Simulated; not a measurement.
# Offsets and T(E) for LiH/LiF, part 4 of 6

Is the second crystal in LiH/LiF a barrier for electrons, for holes, or both? The lead is LiH rock salt(001) and the layer set into it LiF rock salt(001), on a common net of side 2.878 Å (+1.5 % and +0.0 % against typed lattice constants near PBE's). Layer spacings come from each crystal relaxed along the normal on that net, and the joins take the mean spacing. The first steps treat the bulk crystals alone. r2SCAN has lattice constants of its own, so the true strain differs.

r2SCAN DFT, plane waves, PAW files (the session's first sound run).

So far, slowest decay in the lead, at its filling level (Å⁻¹): step 6 (T(E) of the stack, stack LiH 9 / LiF 2, barrier thickness …) 0.192.

The structure was built from a prototype and need not be the compound's stable phase.

### Step 7. T(E) of the stack, stack LiH 9 / LiF 4, barrier thickness 7.89 Å

Level of this step: r2SCAN DFT, plane waves, PAW files; ballistic transmission by layer matching, the first crystal as both leads.

System of this step: LiH (9) / LiF (4). The cell holds 26 atoms: 9 H, 13 Li and 4 F. Its edges and angles: a = 2.878 Å, b = 2.878 Å, c = 25.894 Å, α = 86.8°, β = 86.8°, γ = 90.0°. Regions: 0: LiH, 18 atoms (9 H and 9 Li); 1: LiF, 8 atoms (4 F and 4 Li). The structure's axis is c.

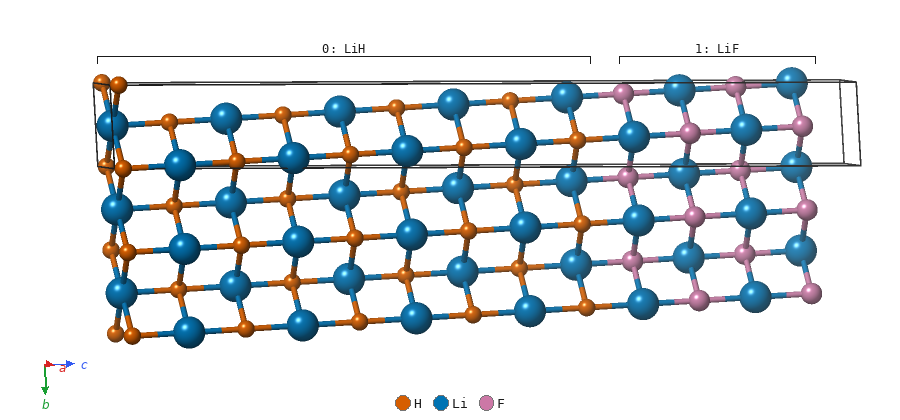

The cell of this step (hydrogen orange, lithium blue, fluorine pink). 1×3×1 cells are drawn. Some periodic images of atoms are drawn too.

A thicker layer on the same net, with the same lead.

File input.yaml:

```yaml
crystal:
  lattice:
    - [2.878, 0.0, 0.0]
    - [0.0, 2.878, 0.0]
    - [1.439, 1.439, 25.8139207025]
  atoms:
    - { symbol: H, position: [0.0, 0.0, 0.0] }
    - { symbol: Li, position: [0.5, 0.5, 0.0] }
    - { symbol: H, position: [0.4613993182, 0.4613993182, 0.0772013636] }
    - { symbol: Li, position: [-0.0386006818, -0.0386006818, 0.0772013636] }
    - { symbol: H, position: [-0.0772013636, -0.0772013636, 0.1544027273] }
    - { symbol: Li, position: [0.4227986364, 0.4227986364, 0.1544027273] }
    - { symbol: H, position: [0.3841979546, 0.3841979546, 0.2316040909] }
    - { symbol: Li, position: [-0.1158020454, -0.1158020454, 0.2316040909] }
    - { symbol: H, position: [-0.1544027273, -0.1544027273, 0.3088054545] }
    - { symbol: Li, position: [0.3455972727, 0.3455972727, 0.3088054545] }
    - { symbol: H, position: [0.3069965909, 0.3069965909, 0.3860068181] }
    - { symbol: Li, position: [-0.1930034091, -0.1930034091, 0.3860068181] }
    - { symbol: H, position: [-0.2316040909, -0.2316040909, 0.4632081818] }
    - { symbol: Li, position: [0.2683959091, 0.2683959091, 0.4632081818] }
    - { symbol: H, position: [0.2297952273, 0.2297952273, 0.5404095454] }
    - { symbol: Li, position: [-0.2702047727, -0.2702047727, 0.5404095454] }
    - { symbol: H, position: [-0.3088054545, -0.3088054545, 0.617610909] }
    - { symbol: Li, position: [0.1911945455, 0.1911945455, 0.617610909] }
    - { symbol: F, position: [0.1528199716, 0.1528199716, 0.6943600568] }
    - { symbol: Li, position: [-0.3471800284, -0.3471800284, 0.6943600568] }
    - { symbol: F, position: [-0.3853284943, -0.3853284943, 0.7706569886] }
    - { symbol: Li, position: [0.1146715057, 0.1146715057, 0.7706569886] }
    - { symbol: F, position: [0.0765230398, 0.0765230398, 0.8469539204] }
    - { symbol: Li, position: [-0.4234769602, -0.4234769602, 0.8469539204] }
    - { symbol: F, position: [-0.4616254261, -0.4616254261, 0.9232508523] }
    - { symbol: Li, position: [0.0383745739, 0.0383745739, 0.9232508523] }
kpoints:
  mp_grid: { grid: [8, 8, 1] }
scf:
  occupations: { method: fixed }
  max_iter: 120
hamiltonian:
  xc: r2scan
output:
  eigenvalues: true
  transmission:
    leads: [[8, 10]]
    kpoints: [[0.0, 0.0], [0.5, 0.5]]
    e_range: [-1.5, 5.4]
    de: 0.09
  write_potential: true
  write_density: true
  volumetric_format: npy
  elf: true
```

Run with:

```sh
> dft run input.yaml --threads 4 --pin off --max-ram 10240MiB --backend cpu --events-out ev --progress --plain --runs-dir out
```

Numbers of over 12 decimals in the logs are rounded to 6 here.

The log of the run:

```text
[...]
Crystal: 26 atoms, lattice volume = 213.814 Å³
Basis set: ecut = 500 eV, 5475 PW (Γ), exchange–correlation on 96×96×768 points (64 copies of the dense FFT grid, shifted against one another)
Bands: 64, of which v1, the nominal top of the filled ones, is band 38 counted from 1 (37 counted from 0)
Symmetry: 4 space group operations
k-points: 21 of 64
[...]
SCF iter   1: F=—  HF=-6070.836958 eV  |F-HF|=—  |Δ(HF+E_count)|=         —  Δρ=5.18e-3  dr2=5.46e-2  dr2_τ=1.47e-1  ethr=1.77e-3  ⟨swp⟩=4.5  Hψ=4792  notcnv=0  defer=478
[...]
SCF iter   7: F=-6071.339990 eV  HF=-6071.339990 eV  |F-HF|=3.86e-8  |Δ(HF+E_count)|=   2.69e-7  Δρ=8.11e-6  dr2=9.69e-8  dr2_τ=6.14e-9  ethr=1.32e-10  ⟨swp⟩=17.8  Hψ=9187  notcnv=0
SCF 1 converged in 7 iterations: F = -6071.339990 eV  dr2 = 9.69e-8
[...]
transmission: 11 of 70 steps passed
transmission: 19 of 70 steps passed
[...]
transmission: 70 of 70 steps passed
SCF converged after 7 iterations
Free energy (F): -6071.339990 eV
[...]
Internal energy: -6071.339990 eV  (E = F + TS)
E sigma→0 (E₀):  -6071.339990 eV
Fermi energy:    1.481022 eV
[...]
--- Band table (eV; the first three rows and the last of 21) ---
  k-point 0: bands = [... 34 lower, -1.2541, -0.3986, 0.5114, 1.3095, 5.7271, 6.6341, 7.9491, 8.2267, ... 22 higher]
  k-point 1: bands = [... 34 lower, -1.1438, -0.3192, 0.5331, 1.2598, 5.9943, 6.8372, 7.9975, 8.4027, ... 22 higher]
  k-point 2: bands = [... 34 lower, -0.8810, -0.1984, 0.4554, 0.9504, 6.7590, 7.2683, 7.8296, 8.3060, ... 22 higher]
  k-point 20: bands = [... 34 lower, 1.4290, 1.4320, 1.4804, 1.4810, 5.2050, 5.2050, 5.5022, 5.5022, ... 22 higher]
--- Transmission ---
  basis      : 89 plane waves across, 35 finite elements along
  points     : 2, as listed
[...]
channels       : 0.000000e0 a spin
[...]
slowest decay  : 0.1916 /Å at (0.0000, 0.0000)
  junction   : crystal 0 to crystal 0, 8.27 to 32.09 Å
    transmission   : 0.000000e0 a spin
[...]
```

It took 13 s on 4 threads of Intel Xeon Platinum 8259CL at 2.50GHz (Skylake/Cascade Lake), shared host; peak memory 1.3 GiB; 51 s of CPU time.

Numbers from this step:

| Quantity | Value |
| --- | --- |
| free energy | -6071.3400 eV |
| Fermi energy | 1.481 eV |
| gap on the k-mesh | 3.724 eV |

One spin. Table of transmission, mean over the listed wavevectors by energy, zero at the highest filled level on the SCF mesh:

| energy (eV) | transmission, mean over the listed wavevectors |
| --- | --- |
| -1.500 | 2.5e-6 |
| -0.960 | 9.5e-7 |
| -0.510 | 4.5e-7 |
| 0.030 | 1.0e-7 |
| 0.480 | 0 |
| 1.020 | 0 |
| 1.470 | 0 |
| 2.010 | 0 |
| 2.460 | 0 |
| 3.000 | 0 |
| 3.540 | 0 |
| 3.990 | 1.2e-5 |
| 4.530 | 1.5e-4 |
| 4.980 | 4.8e-4 |

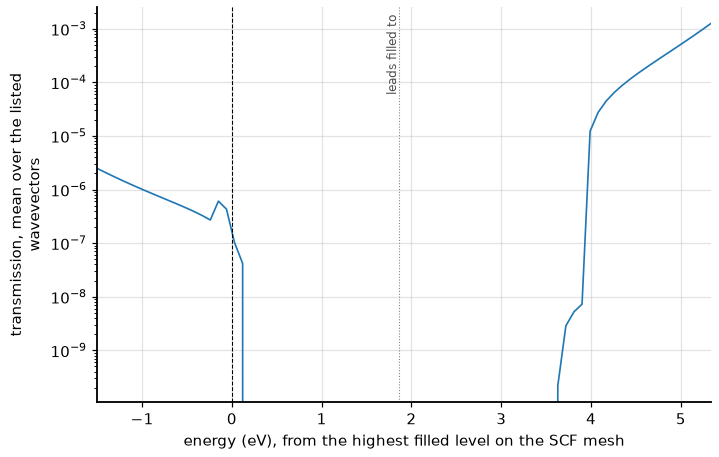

Transmission, mean over the listed wavevectors against energy.

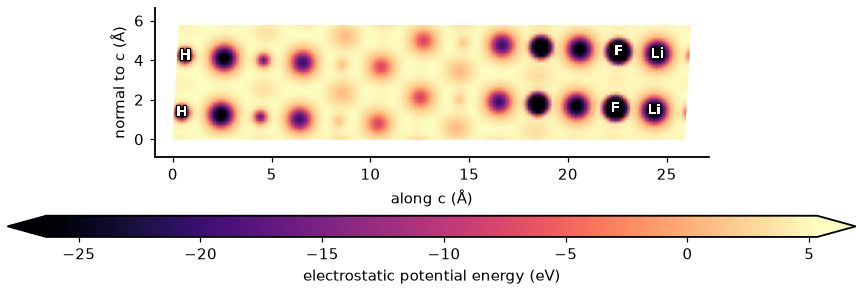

Electrostatic potential energy in the ca plane at fractional y = 0.038, with atoms of H and F and Li within 0.2 Å of it. With pseudopotentials it is smooth inside the atoms' cores, unlike the true potential. The map starts off the cell's origin, so that atoms lie inside it.

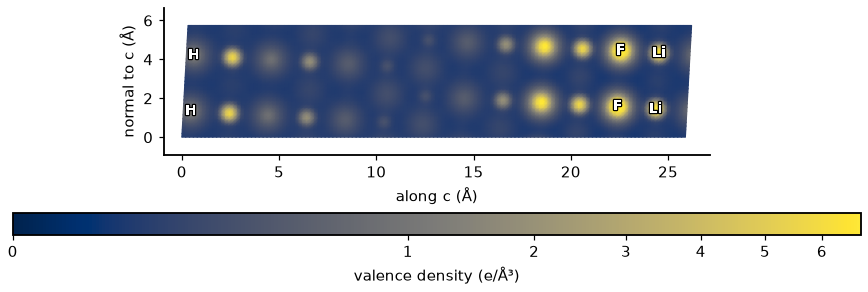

Valence density in the ca plane at fractional y = 0.038, with atoms of H and F and Li within 0.2 Å of it. It is the smooth field of the valence electrons, not physical close to the nuclei. The map starts off the cell's origin, so that atoms lie inside it. The colour scale is stretched toward low values.

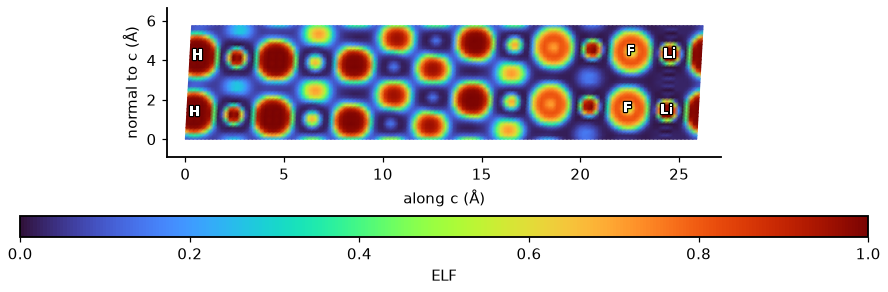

ELF in the ca plane at fractional y = 0.038, with atoms of H and F and Li within 0.2 Å of it. It is the smooth field of the valence electrons, not physical close to the nuclei. The map starts off the cell's origin, so that atoms lie inside it.

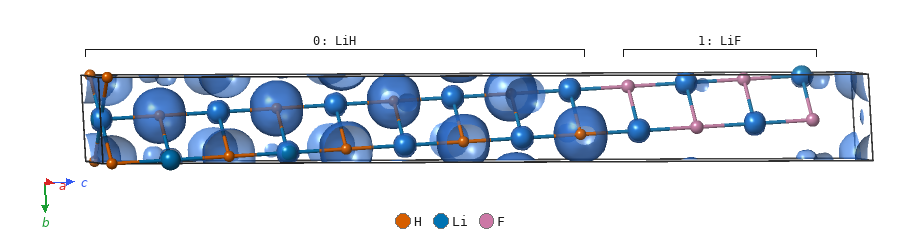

Surface of ELF = 0.85.

At the listed wavevectors the lead's channels close after +0.12 eV and open again at +3.63 eV (grid energies). At +3.83 eV, 0.2 eV over the upper of these grid energies, the mean transmission is 5.7e-9, and at -0.08 eV it is 4.7e-7. In the worse lead the potential repeats within 1.2 meV, which the program lets pass.

### Step 8. Transmission through the layer, stack LiH 9 / LiF 6, barrier thickness 11.83 Å

System of this step: LiH (9) / LiF (6). The cell holds 30 atoms: 9 H, 15 Li and 6 F. Its edges and angles: a = 2.878 Å, b = 2.878 Å, c = 29.822 Å, α = 87.2°, β = 87.2°, γ = 90.0°. Regions: 0: LiH, 18 atoms (9 H and 9 Li); 1: LiF, 12 atoms (6 F and 6 Li). The structure's axis is c.

A thicker layer on the same net, with the same lead.

File input.yaml:

```yaml
crystal:
  lattice:
    - [2.878, 0.0, 0.0]
    - [0.0, 2.878, 0.0]
    - [1.439, 1.439, 29.7529665989]
  atoms:
    - { symbol: H, position: [0.0, 0.0, 0.0] }
    - { symbol: Li, position: [0.5, 0.5, 0.0] }
    - { symbol: H, position: [0.4665097282, 0.4665097282, 0.0669805437] }
    - { symbol: Li, position: [-0.0334902718, -0.0334902718, 0.0669805437] }
    - { symbol: H, position: [-0.0669805437, -0.0669805437, 0.1339610874] }
    - { symbol: Li, position: [0.4330194563, 0.4330194563, 0.1339610874] }
    - { symbol: H, position: [0.3995291845, 0.3995291845, 0.200941631] }
    - { symbol: Li, position: [-0.1004708155, -0.1004708155, 0.200941631] }
    - { symbol: H, position: [-0.1339610874, -0.1339610874, 0.2679221747] }
    - { symbol: Li, position: [0.3660389126, 0.3660389126, 0.2679221747] }
    - { symbol: H, position: [0.3325486408, 0.3325486408, 0.3349027184] }
    - { symbol: Li, position: [-0.1674513592, -0.1674513592, 0.3349027184] }
    - { symbol: H, position: [-0.200941631, -0.200941631, 0.4018832621] }
    - { symbol: Li, position: [0.299058369, 0.299058369, 0.4018832621] }
    - { symbol: H, position: [0.2655680971, 0.2655680971, 0.4688638058] }
    - { symbol: Li, position: [-0.2344319029, -0.2344319029, 0.4688638058] }
    - { symbol: H, position: [-0.2679221747, -0.2679221747, 0.5358443494] }
    - { symbol: Li, position: [0.2320778253, 0.2320778253, 0.5358443494] }
    - { symbol: F, position: [0.1987837266, 0.1987837266, 0.6024325468] }
    - { symbol: Li, position: [-0.3012162734, -0.3012162734, 0.6024325468] }
    - { symbol: F, position: [-0.334314199, -0.334314199, 0.668628398] }
    - { symbol: Li, position: [0.165685801, 0.165685801, 0.668628398] }
    - { symbol: F, position: [0.1325878754, 0.1325878754, 0.7348242491] }
    - { symbol: Li, position: [-0.3674121246, -0.3674121246, 0.7348242491] }
    - { symbol: F, position: [-0.4005100501, -0.4005100501, 0.8010201003] }
    - { symbol: Li, position: [0.0994899499, 0.0994899499, 0.8010201003] }
    - { symbol: F, position: [0.0663920243, 0.0663920243, 0.8672159514] }
    - { symbol: Li, position: [-0.4336079757, -0.4336079757, 0.8672159514] }
    - { symbol: F, position: [-0.4667059013, -0.4667059013, 0.9334118026] }
    - { symbol: Li, position: [0.0332940987, 0.0332940987, 0.9334118026] }
kpoints:
  mp_grid: { grid: [8, 8, 1] }
scf:
  occupations: { method: fixed }
  max_iter: 120
hamiltonian:
  xc: r2scan
output:
  eigenvalues: true
  transmission:
    leads: [[8, 10]]
    kpoints: [[0.0, 0.0], [0.5, 0.5]]
    e_range: [-1.5, 5.4]
    de: 0.09
  write_potential: true
  write_density: true
  volumetric_format: npy
```

The log of the run:

```text
[...]
Crystal: 30 atoms, lattice volume = 246.440 Å³
Basis set: ecut = 500 eV, 6305 PW (Γ), exchange–correlation on 96×96×900 points (64 copies of the dense FFT grid, shifted against one another)
Bands: 78, of which v1, the nominal top of the filled ones, is band 48 counted from 1 (47 counted from 0)
Symmetry: 4 space group operations
k-points: 21 of 64
[...]
k-point 20: bands = [... 44 lower, 1.8019, 1.8050, 1.8533, 1.8539, 5.5779, 5.5779, 5.8752, 5.8752, ... 26 higher]
--- Transmission ---
  basis      : 89 plane waves across, 41 finite elements along
  points     : 2, as listed
[...]
channels       : 0.000000e0 a spin
[...]
slowest decay  : 0.1916 /Å at (0.0000, 0.0000)
  junction   : crystal 0 to crystal 0, 8.27 to 36.03 Å
    transmission   : 0.000000e0 a spin
[...]
[key lines of the parts left out:]
SCF converged after 8 iterations
Free energy (F): -8107.992444 eV
Fermi energy:    1.853943 eV
```

The job ended after 18 s (4 threads; peak memory 1.6 GiB; 68 s of CPU time).

One spin. The transmission, mean over the listed wavevectors by energy, zero at the highest filled level on the SCF mesh:

| energy (eV) | transmission, mean over the listed wavevectors |
| --- | --- |
| -1.500 | 8.3e-10 |
| -0.960 | 1.6e-10 |
| -0.510 | 6.3e-11 |
| 0.030 | 1.6e-11 |
| 0.480 | 0 |
| 1.020 | 0 |
| 1.470 | 0 |
| 2.010 | 0 |
| 2.460 | 0 |
| 3.000 | 0 |
| 3.540 | 0 |
| 3.990 | 5.8e-8 |
| 4.530 | 1.4e-6 |
| 4.980 | 8.9e-6 |

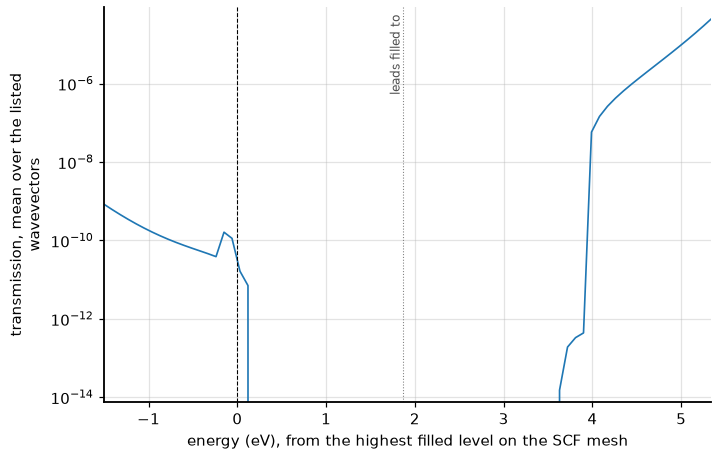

Transmission, mean over the listed wavevectors against energy.

At the listed wavevectors the lead's channels close after +0.12 eV and open again at +3.63 eV (grid energies). At +3.83 eV, 0.2 eV over the upper of these grid energies, the mean transmission is 3.6e-13, and at -0.08 eV it is 1.2e-10. In the worse lead the potential repeats within 1.2 meV, which the program lets pass.

### Step 9. Transmission through the layer, stack LiH 9 / LiF 8, barrier thickness 15.77 Å

System of this step: LiH (9) / LiF (8). The cell holds 34 atoms: 9 H, 17 Li and 8 F. Cell: a = 2.878 Å, b = 2.878 Å, c = 33.753 Å, α = 87.6°, β = 87.6°, γ = 90.0°. Regions: 0: LiH, 18 atoms (9 H and 9 Li); 1: LiF, 16 atoms (8 F and 8 Li). The structure's axis is c.

A thicker layer on the same net, with the same lead.

File input.yaml:

```yaml
crystal:
  lattice:
    - [2.878, 0.0, 0.0]
    - [0.0, 2.878, 0.0]
    - [1.439, 1.439, 33.6920124953]
  atoms:
    - { symbol: H, position: [0.0, 0.0, 0.0] }
    - { symbol: Li, position: [0.5, 0.5, 0.0] }
    - { symbol: H, position: [0.4704251879, 0.4704251879, 0.0591496242] }
    - { symbol: Li, position: [-0.0295748121, -0.0295748121, 0.0591496242] }
    - { symbol: H, position: [-0.0591496242, -0.0591496242, 0.1182992485] }
    - { symbol: Li, position: [0.4408503758, 0.4408503758, 0.1182992485] }
    - { symbol: H, position: [0.4112755636, 0.4112755636, 0.1774488727] }
    - { symbol: Li, position: [-0.0887244364, -0.0887244364, 0.1774488727] }
    - { symbol: H, position: [-0.1182992485, -0.1182992485, 0.2365984969] }
    - { symbol: Li, position: [0.3817007515, 0.3817007515, 0.2365984969] }
    - { symbol: H, position: [0.3521259394, 0.3521259394, 0.2957481212] }
    - { symbol: Li, position: [-0.1478740606, -0.1478740606, 0.2957481212] }
    - { symbol: H, position: [-0.1774488727, -0.1774488727, 0.3548977454] }
    - { symbol: Li, position: [0.3225511273, 0.3225511273, 0.3548977454] }
    - { symbol: H, position: [0.2929763152, 0.2929763152, 0.4140473697] }
    - { symbol: Li, position: [-0.2070236848, -0.2070236848, 0.4140473697] }
    - { symbol: H, position: [-0.2365984969, -0.2365984969, 0.4731969939] }
    - { symbol: Li, position: [0.2634015031, 0.2634015031, 0.4731969939] }
    - { symbol: F, position: [0.2339999288, 0.2339999288, 0.5320001424] }
    - { symbol: Li, position: [-0.2660000712, -0.2660000712, 0.5320001424] }
    - { symbol: F, position: [-0.2952284076, -0.2952284076, 0.5904568151] }
    - { symbol: Li, position: [0.2047715924, 0.2047715924, 0.5904568151] }
    - { symbol: F, position: [0.1755432561, 0.1755432561, 0.6489134878] }
    - { symbol: Li, position: [-0.3244567439, -0.3244567439, 0.6489134878] }
    - { symbol: F, position: [-0.3536850803, -0.3536850803, 0.7073701606] }
    - { symbol: Li, position: [0.1463149197, 0.1463149197, 0.7073701606] }
    - { symbol: F, position: [0.1170865833, 0.1170865833, 0.7658268333] }
    - { symbol: Li, position: [-0.3829134167, -0.3829134167, 0.7658268333] }
    - { symbol: F, position: [-0.412141753, -0.412141753, 0.824283506] }
    - { symbol: Li, position: [0.087858247, 0.087858247, 0.824283506] }
    - { symbol: F, position: [0.0586299106, 0.0586299106, 0.8827401788] }
    - { symbol: Li, position: [-0.4413700894, -0.4413700894, 0.8827401788] }
    - { symbol: F, position: [-0.4705984258, -0.4705984258, 0.9411968515] }
    - { symbol: Li, position: [0.0294015742, 0.0294015742, 0.9411968515] }
kpoints:
  mp_grid: { grid: [8, 8, 1] }
scf:
  occupations: { method: fixed }
  max_iter: 120
hamiltonian:
  xc: r2scan
output:
  eigenvalues: true
  dos: { projected: true, e_range: [-5, 7], de: 0.05 }
  transmission:
    leads: [[8, 10]]
    kpoints: [[0.0, 0.0], [0.5, 0.5]]
    e_range: [-1.5, 5.4]
    de: 0.09
  write_potential: true
  write_density: true
  volumetric_format: npy
checkpoint:
  write: b8.run
  compress: false
  write_wavefunctions: false
```

The log of the run:

```text
[...]
Crystal: 34 atoms, lattice volume = 279.067 Å³
Basis set: ecut = 500 eV, 7175 PW (Γ), exchange–correlation on 96×96×1000 points (64 copies of the dense FFT grid, shifted against one another)
Bands: 92, of which v1, the nominal top of the filled ones, is band 58 counted from 1 (57 counted from 0)
Symmetry: 4 space group operations
k-points: 21 of 64
[...]
k-point 20: bands = [... 54 lower, 2.0877, 2.0907, 2.1390, 2.1396, 5.8636, 5.8636, 6.1609, 6.1609, ... 30 higher]
--- Transmission ---
  basis      : 89 plane waves across, 46 finite elements along
  points     : 2, as listed
[...]
channels       : 0.000000e0 a spin
[...]
slowest decay  : 0.1916 /Å at (0.0000, 0.0000)
  junction   : crystal 0 to crystal 0, 8.27 to 39.97 Å
    transmission   : 0.000000e0 a spin
[...]
[key lines of the parts left out:]
SCF converged after 8 iterations
Free energy (F): -10144.644879 eV
Fermi energy:    2.139646 eV
```

The job ended after 25 s (4 threads; peak memory 1.8 GiB; 97 s of CPU time).

At the listed wavevectors the lead's channels close after +0.12 eV and open again at +3.63 eV (grid energies). At +3.83 eV, 0.2 eV over the upper of these grid energies, the mean transmission is 2.2e-17, and at -0.08 eV it is 3.6e-14. In the worse lead the potential repeats within 1.2 meV, which the program lets pass.

(Continued in part 5 of 6.)

[Logs are printed without paths, hosts, clocks, repeated set-up lines and the standing remarks that a program may print on its own settings, such as how far it seeks lower states.]

[Hosts, paths, dates, database ids (printed as entryN), source tags and the programs' standing remarks are cut or masked in the printed files.]
